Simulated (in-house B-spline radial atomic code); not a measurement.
System: Ac³⁺ (Z = 89, 86 electrons), configuration [Rn]. The calculation used an in-house B-spline radial code at this level: Dirac-Hartree-Fock, average of configuration, Fermi nucleus, basis-set limit.

```
Z = 89
electrons = 86.0
configuration = [Xe] 4f14 5d10 6s2 6p6
hamiltonian = dirac
method = hf
spin_polarised = False
nucleus = fermi
rms_radius = 5.669742287528599
mass_number = 227
atomic_mass = 227.027750594
speed_of_light = 137.035999084
```

Wanted: the radial probability densities P² (large components) of 6p3/2 and 6p1/2.

6p1/2: outer maximum at 1.61 bohr, ⟨r⟩ = 1.79 bohr, 4 nodes, eigenvalue −52.1 eV; 6p3/2: outer maximum at 1.79 bohr, ⟨r⟩ = 1.99 bohr, 4 nodes, eigenvalue −44.4 eV.

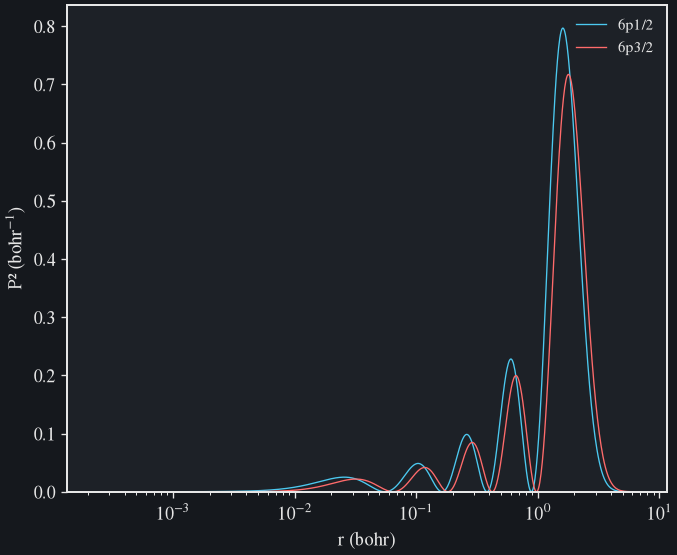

Cost: a run of the calculation behind this needed 1.9 s of wall time on one thread (processor not recorded).
